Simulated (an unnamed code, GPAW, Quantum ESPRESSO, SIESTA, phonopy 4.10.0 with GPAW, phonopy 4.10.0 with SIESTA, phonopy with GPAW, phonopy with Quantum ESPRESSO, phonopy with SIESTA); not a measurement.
# BiPb3 (Pm-3m): modes at Γ in several programs, part 2 of 2

Aim: the zone-centre modes of BiPb3 (Pm-3m) from the forces on displaced atoms, in more than one program.

Quantum ESPRESSO 7.5; DFT PBE, scalar-relativistic, plane waves, JTH PAW pseudopotentials (first level; the others are named where they enter).

So far. Step 2 (A first look): No gap opens on this mesh, so smearing is kept; the start stands at 4.4 GPa. Step 5 (Force constants by phonopy, Quantum ESPRESSO PBE (own …): The lowest optical mode at Γ lies at 25 cm⁻¹.

The structure was built from a prototype and need not be the compound's stable phase.

**7. Forces on displaced atoms, GPAW PBE (own cell)**

Level of this step: DFT PBE, scalar-relativistic, plane waves, GPAW PAW setups (GPAW).

The input, forces.py:

```python
import os
import numpy as np
from ase.io import read, write
from gpaw import GPAW, PW, FermiDirac
from glob import glob
from ase.parallel import parprint, world

def calculator(label):
    return GPAW(mode=PW(500), xc='PBE', kpts={'size': (8, 8, 8), 'gamma': True}, occupations=FermiDirac(0.1),
                convergence={'forces': 1e-4, 'density': 1e-7}, maxiter=200, txt=label + '.txt')

forces = []
for name in sorted(glob('POSCAR-*')):
    atoms = read(name, format='vasp')
    atoms.calc = calculator(name.replace('POSCAR', 'disp'))
    forces.append(atoms.get_forces())
    parprint(name, 'energy', round(atoms.get_potential_energy(), 6), 'eV  largest force', round(float(abs(forces[-1]).max()), 5), 'eV/A', flush=True)
if world.rank == 0:
    np.save('forces.npy', np.array(forces))
```

The input, POSCAR:

```
Bi Pb
 1.0000000000000000
     5.0428708000000002    0.0000000000000000    0.0000000000000000
     0.0000000000000000    5.0428708000000002    0.0000000000000000
     0.0000000000000000    0.0000000000000000    5.0428708000000002
 Bi  Pb 
   1   3
Direct
  0.0000000000000000  0.0000000000000000  0.0000000000000000
  0.0000000000000000  0.5000000000000000  0.5000000000000000
  0.5000000000000000  0.0000000000000000  0.5000000000000000
  0.5000000000000000  0.5000000000000000  0.0000000000000000
```

The input, displace.py:

```python
import phonopy
from phonopy.interface.calculator import read_crystal_structure, write_supercells_with_displacements

cell, info = read_crystal_structure('POSCAR', interface_mode='vasp')
ph = phonopy.Phonopy(cell, supercell_matrix=[1, 1, 1], primitive_matrix='P')
ph.generate_displacements(distance=0.03)
write_supercells_with_displacements('vasp', ph.supercell, ph.supercells_with_displacements)
ph.save('phonopy_disp.yaml')
print(len(ph.supercells_with_displacements), 'displaced supercells of', len(ph.supercell), 'atoms')
```

On the command line:

```sh
$ python displace.py
$ mpirun -n 4 gpaw python forces.py
```

The program printed:

```text
POSCAR-001 energy -16.065312 eV  largest force 0.02205 eV/A
POSCAR-002 energy -16.065124 eV  largest force 0.02659 eV/A
```

Numbers from this step:

| Property | Result |
| --- | --- |
| net force left over, by displaced cell | 2.00e-5, 2.00e-5 eV/Å |

The largest force components lie between 0.022 and 0.027 eV/Å.

**8. From forces to phonons, GPAW PBE (own cell)**

The input, phonons.py:

```python
import numpy as np
import phonopy

ph = phonopy.load('phonopy_disp.yaml', produce_fc=False, is_nac=False)
f = np.load('forces.npy')
ph.forces = f - f.mean(axis=1, keepdims=True)
ph.produce_force_constants()
ph.symmetrize_force_constants()
ph.run_qpoints([[0, 0, 0]])
print('THz', np.round(ph.qpoints.frequencies[0], 3))
ph.set_irreps([0, 0, 0], degeneracy_tolerance=0.05)
ph.show_irreps()
```

On the command line:

```sh
$ python phonons.py
```

The program printed:

```text
THz [-0.    -0.     0.     0.637  0.637  0.637  0.719  0.719  0.719  1.953
  1.953  1.953]

-------------------------------
  Irreducible representations
-------------------------------
q-point: [0. 0. 0.]
Point group: m-3m
Point group at q-point: m-3m

Original rotation matrices:

     1         2         3         4         5         6
 --------  --------  --------  --------  --------  --------
  1  0  0  -1  0  0   0 -1  0   0  1  0  -1  0  0   1  0  0
  0  1  0   0 -1  0   1  0  0  -1  0  0   0 -1  0   0  1  0
  0  0  1   0  0 -1   0  0  1   0  0 -1   0  0  1   0  0 -1

     7         8         9        10        11        12
 --------  --------  --------  --------  --------  --------
  0  1  0   0 -1  0   1  0  0  -1  0  0   0 -1  0   0  1  0
 -1  0  0   1  0  0   0 -1  0   0  1  0  -1  0  0   1  0  0
  0  0  1   0  0 -1   0  0 -1   0  0  1   0  0 -1   0  0  1

    13        14        15        16        17        18
 --------  --------  --------  --------  --------  --------
 -1  0  0   1  0  0   0  1  0   0 -1  0   0  0  1   0  0 -1
  0  1  0   0 -1  0   1  0  0  -1  0  0   1  0  0  -1  0  0
  0  0 -1   0  0  1   0  0 -1   0  0  1   0  1  0   0 -1  0

    19        20        21        22        23        24
 --------  --------  --------  --------  --------  --------
  0  0  1   0  0 -1   0  0  1   0  0 -1   0  0  1   0  0 -1
  0 -1  0   0  1  0  -1  0  0   1  0  0   0  1  0   0 -1  0
  1  0  0  -1  0  0   0 -1  0   0  1  0  -1  0  0   1  0  0

    25        26        27        28        29        30
 --------  --------  --------  --------  --------  --------
  0  0 -1   0  0  1   0  0 -1   0  0  1   0  0 -1   0  0  1
  1  0  0  -1  0  0   0 -1  0   0  1  0  -1  0  0   1  0  0
  0 -1  0   0  1  0  -1  0  0   1  0  0   0  1  0   0 -1  0

    31        32        33        34        35        36
 --------  --------  --------  --------  --------  --------
  0  0 -1   0  0  1   0  1  0   0 -1  0   1  0  0  -1  0  0
[...]
37        38        39        40        41        42
 --------  --------  --------  --------  --------  --------
[...]
43        44        45        46        47        48
 --------  --------  --------  --------  --------  --------
[...]
Transformation matrix:

 1.000  0.000  0.000
 0.000  1.000  0.000
 0.000  0.000  1.000

Rotation matrices after transformation matrix:

     E         i        C4        S4       C4^2       sgh
 --------  --------  --------  --------  --------  --------
[...]
C4        S4       C4^2       sgh       C2        sgd
 --------  --------  --------  --------  --------  --------
[...]
C4^2       sgh       C2        sgd       C3        S6
 --------  --------  --------  --------  --------  --------
[...]
C2        sgd       C3        S6        C4        S4
 --------  --------  --------  --------  --------  --------
[...]
C3        S6        C2        sgd       C3        S6
 --------  --------  --------  --------  --------  --------
[...]
C4        S4        C3        S6        C4        S4
 --------  --------  --------  --------  --------  --------
[...]
0  1  0   0 -1  0   0  0  1   0  0 -1   0  0  1   0  0 -1
  1  0  0  -1  0  0   1  0  0  -1  0  0   0 -1  0   0  1  0

    C3        S6        C2        sgd       C3        S6
 --------  --------  --------  --------  --------  --------
  0 -1  0   0  1  0  -1  0  0   1  0  0   0 -1  0   0  1  0
  0  0  1   0  0 -1   0  0  1   0  0 -1   0  0 -1   0  0  1
 -1  0  0   1  0  0   0  1  0   0 -1  0   1  0  0  -1  0  0

    C2        sgd       C3        S6        C4        S4
 --------  --------  --------  --------  --------  --------
 -1  0  0   1  0  0   0  1  0   0 -1  0   1  0  0  -1  0  0
  0  0 -1   0  0  1   0  0 -1   0  0  1   0  0 -1   0  0  1
  0 -1  0   0  1  0  -1  0  0   1  0  0   0  1  0   0 -1  0

Character table:

  1 (   0.000): T1u
    ( 3,   0.0) ( 3, 180.0) ( 1,   0.0) ( 1, 180.0) ( 1, 180.0) ( 1,   0.0)
    ( 1,   0.0) ( 1, 180.0) ( 1, 180.0) ( 1,   0.0) ( 1, 180.0) ( 1,   0.0)
    ( 1, 180.0) ( 1,   0.0) ( 1, 180.0) ( 1,   0.0) ( 0,   0.0) ( 0,   0.0)
    ( 1, 180.0) ( 1,   0.0) ( 0,   0.0) ( 0,   0.0) ( 1,   0.0) ( 1, 180.0)
    ( 0,   0.0) ( 0,   0.0) ( 1, 180.0) ( 1,   0.0) ( 0,   0.0) ( 0,   0.0)
    ( 1,   0.0) ( 1, 180.0) ( 0,   0.0) ( 0,   0.0) ( 1,   0.0) ( 1, 180.0)
    ( 0,   0.0) ( 0,   0.0) ( 1, 180.0) ( 1,   0.0) ( 0,   0.0) ( 0,   0.0)
    ( 1, 180.0) ( 1,   0.0) ( 0,   0.0) ( 0,   0.0) ( 1,   0.0) ( 1, 180.0)

  4 (   0.637): T1u
    ( 3,   0.0) ( 3, 180.0) ( 1,   0.0) ( 1, 180.0) ( 1, 180.0) ( 1,   0.0)
    ( 1,   0.0) ( 1, 180.0) ( 1, 180.0) ( 1,   0.0) ( 1, 180.0) ( 1,   0.0)
    ( 1, 180.0) ( 1,   0.0) ( 1, 180.0) ( 1,   0.0) ( 0,   0.0) ( 0,   0.0)
    ( 1, 180.0) ( 1,   0.0) ( 0,   0.0) ( 0,   0.0) ( 1,   0.0) ( 1, 180.0)
    ( 0,   0.0) ( 0,   0.0) ( 1, 180.0) ( 1,   0.0) ( 0,   0.0) ( 0,   0.0)
    ( 1,   0.0) ( 1, 180.0) ( 0,   0.0) ( 0,   0.0) ( 1,   0.0) ( 1, 180.0)
    ( 0,   0.0) ( 0,   0.0) ( 1, 180.0) ( 1,   0.0) ( 0,   0.0) ( 0,   0.0)
    ( 1, 180.0) ( 1,   0.0) ( 0,   0.0) ( 0,   0.0) ( 1,   0.0) ( 1, 180.0)

  7 (   0.719): T2u
[...]
10 (   1.953): T1u
    ( 3,   0.0) ( 3, 180.0) ( 1,   0.0) ( 1, 180.0) ( 1, 180.0) ( 1,   0.0)
    ( 1,   0.0) ( 1, 180.0) ( 1, 180.0) ( 1,   0.0) ( 1, 180.0) ( 1,   0.0)
    ( 1, 180.0) ( 1,   0.0) ( 1, 180.0) ( 1,   0.0) ( 0,   0.0) ( 0,   0.0)
    ( 1, 180.0) ( 1,   0.0) ( 0,   0.0) ( 0,   0.0) ( 1,   0.0) ( 1, 180.0)
    ( 0,   0.0) ( 0,   0.0) ( 1, 180.0) ( 1,   0.0) ( 0,   0.0) ( 0,   0.0)
    ( 1,   0.0) ( 1, 180.0) ( 0,   0.0) ( 0,   0.0) ( 1,   0.0) ( 1, 180.0)
    ( 0,   0.0) ( 0,   0.0) ( 1, 180.0) ( 1,   0.0) ( 0,   0.0) ( 0,   0.0)
    ( 1, 180.0) ( 1,   0.0) ( 0,   0.0) ( 0,   0.0) ( 1,   0.0) ( 1, 180.0)
```

Worked out from the results:

| Quantity | Value |
| --- | --- |
| highest optical zone-centre mode (no LO-TO term) | 65.14 cm⁻¹ |
| lowest optical zone-centre mode | 21.25 cm⁻¹ |

No LO-TO term; unit eigenvectors of the mass-weighted matrix. The modes at Γ (shares of kinetic energy by element, %):

| mode | frequency (cm⁻¹) | symmetry | Bi % | Pb % |
| --- | --- | --- | --- | --- |
| 1 | 0.0 | T1u | 25 | 75 |
| 2 | 0.0 | T1u | 25 | 75 |
| 3 | 0.0 | T1u | 25 | 75 |
| 4 | 21.2 | T1u | 59 | 41 |
| 5 | 21.2 | T1u | 59 | 41 |
| 6 | 21.2 | T1u | 59 | 41 |
| 7 | 24.0 | T2u | 0 | 100 |
| 8 | 24.0 | T2u | 0 | 100 |
| 9 | 24.0 | T2u | 0 | 100 |
| 10 | 65.1 | T1u | 16 | 84 |
| 11 | 65.1 | T1u | 16 | 84 |
| 12 | 65.1 | T1u | 16 | 84 |

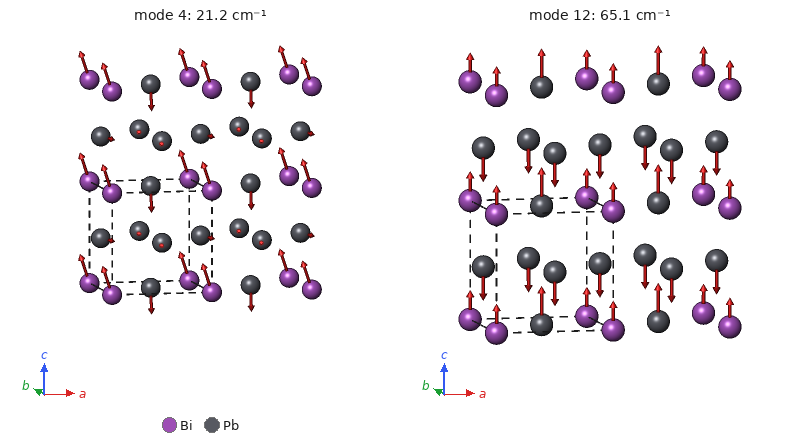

Displacement patterns of modes 4 and 12 at Γ; arrows are exaggerated. 2×1×2 cells are drawn. Some periodic images of atoms are drawn too.

The highest optical mode goes from 67.5 cm⁻¹ in the first level to 65.1 cm⁻¹, in a cell 0.5 % larger, which alone would push it that way.

**9. Side by side: Quantum ESPRESSO PBE JTH PAW 40 (own cell) and GPAW PBE 500 (own cell)**

Both runs label their modes, so like is set beside like.

Worked out from the results:

| Property | Result |
| --- | --- |
| root-mean-square difference | 3.09 cm⁻¹ |
| largest difference | 3.7 cm⁻¹ |

Optical modes, paired by symmetry label. Frequencies side by side, by row:

| q (reciprocal lattice) | mode | Quantum ESPRESSO PBE JTH PAW 40 (own cell) (cm⁻¹) | GPAW PBE 500 (own cell) (cm⁻¹) |
| --- | --- | --- | --- |
| 0 0 0 | 4 | 24.95 | 21.25 |
| 0 0 0 | 5 | 24.95 | 21.25 |
| 0 0 0 | 6 | 24.95 | 21.25 |
| 0 0 0 | 7 | 27.07 | 23.98 |
| 0 0 0 | 8 | 27.07 | 23.98 |
| 0 0 0 | 9 | 27.07 | 23.98 |
| 0 0 0 | 10 | 67.48 | 65.14 |
| 0 0 0 | 11 | 67.48 | 65.14 |
| 0 0 0 | 12 | 67.48 | 65.14 |

The largest difference on the solved modes is 3.7 cm⁻¹, 5.5 % of the first level's highest frequency, on a mode that goes from 25 to 21 cm⁻¹.

**10. All levels side by side**

Results are set side by side.

Optical modes at the zone centre, no LO-TO term. Levels:

| level | volume (Å³/atom) | highest (cm⁻¹) | median (cm⁻¹) | lowest optical (cm⁻¹) | imaginary modes |
| --- | --- | --- | --- | --- | --- |
| Quantum ESPRESSO PBE JTH PAW 40 (own cell) | 31.91 | 67.5 | 27.1 | 24.9 | 0 |
| GPAW PBE 500 (own cell) | 32.06 | 65.1 | 24 | 21.2 | 0 |

The highest mode spans 65.1 to 67.5 cm⁻¹ over the rows.

**11. What came out**

- space group after relaxation: Pm-3m
- highest and lowest optical mode, Quantum ESPRESSO PBE JTH PAW 40 (own cell): 68 and 25 cm⁻¹
- highest and lowest optical mode, GPAW PBE 500 (own cell): 65 and 21 cm⁻¹
- highest optical zone-centre mode (no LO-TO term) (first level): 67.5 cm⁻¹

What this shows: With Quantum ESPRESSO PBE the optical modes of BiPb3 at the zone centre run from 25 to 67 cm⁻¹, so it is stable at Γ. Each in its own relaxed cell, GPAW PBE 500 misses Quantum ESPRESSO PBE JTH PAW 40 by 4.6 % of its highest frequency (root mean square). Run on this crystal but set aside and not shown: SIESTA PBE DZP (a faulty published potential; it missed the first level by 18 % in the root mean square); SIESTA PBE SZP (a faulty published potential; it missed the first level by 25 % in the root mean square). No row of the table has an imaginary mode at the zone centre; other wavevectors were not solved. Left out of this account: PBE with numerical atomic orbitals (DZP), PseudoDojo NC converted to PSML, since a potential file or the pair correction is known to be faulty here; PBE with numerical atomic orbitals (SZP), PseudoDojo NC converted to PSML, since a potential file or the pair correction is known to be faulty here. What is said of the levels holds for those shown. These are harmonic frequencies at zero temperature: anharmonic shifts and linewidths and thermal expansion are left out. Spin-orbit coupling is left out, which can matter for the heavy elements here. In a metal the frequencies hang on the k mesh and the smearing, most of all near Kohn anomalies. The runs are without spin polarisation, although the cell has an odd electron count or an open d or f shell, so a magnetic state was not tested. The structure is a hypothetical one, built on a prototype. The electrons are smeared by 0.1 eV in the forces, which acts like an electron temperature; in a metal or semimetal, modes can move by several per cent with it and with the k mesh.

[Host names and launcher messages were left out of these logs when they were recorded.]

[Logs are printed without paths, hosts, clocks, repeated set-up lines and the standing remarks that a program may print on its own settings, such as how far it seeks lower states.]

[Hosts, paths, dates, database ids (printed as entryN), source tags and the programs' standing remarks are cut or masked in the printed files.]
